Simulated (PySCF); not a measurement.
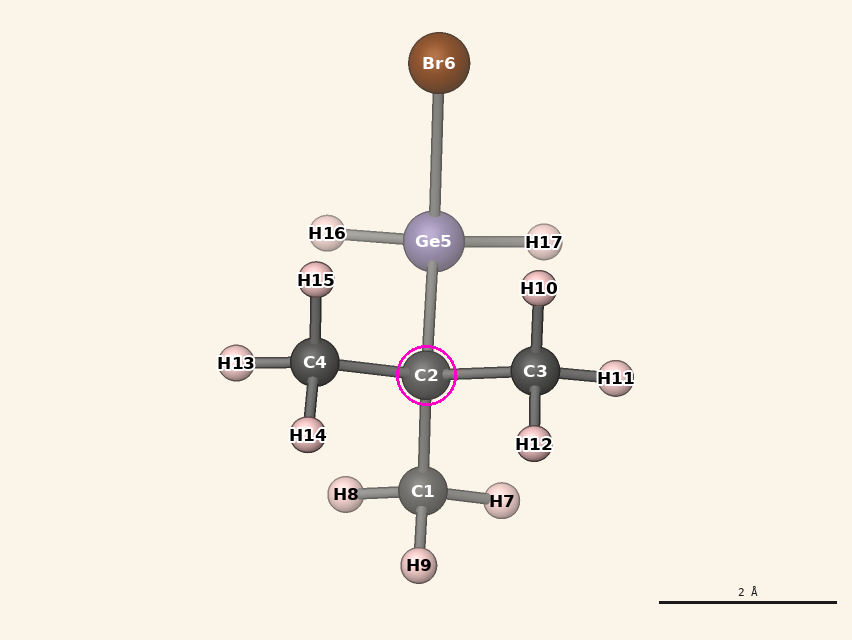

Orthographic view. Distant atoms are faded towards the background colour. The geometry was computed by an optimisation with GFN2-xTB. No frequency run is at hand to confirm it as a minimum.

Q: Which atoms are bonded to the circled atom?

A: The circled atom is C2; it is bonded to C1, C3, C4, Ge5.

Q: Which two atoms are farthest apart in space?

A: Br6 and H9, 5.70 Å.

Q: Of C1 and H9, which is nearer the viewer?

A: H9; the bond to C1 points away from the viewer, so it looks shorter than its 1.09 Å.

Timing: the TDDFT PBE0/def2-SVPD run behind this (17 atoms in its input) took 71 s of wall time on one thread (processor not recorded).
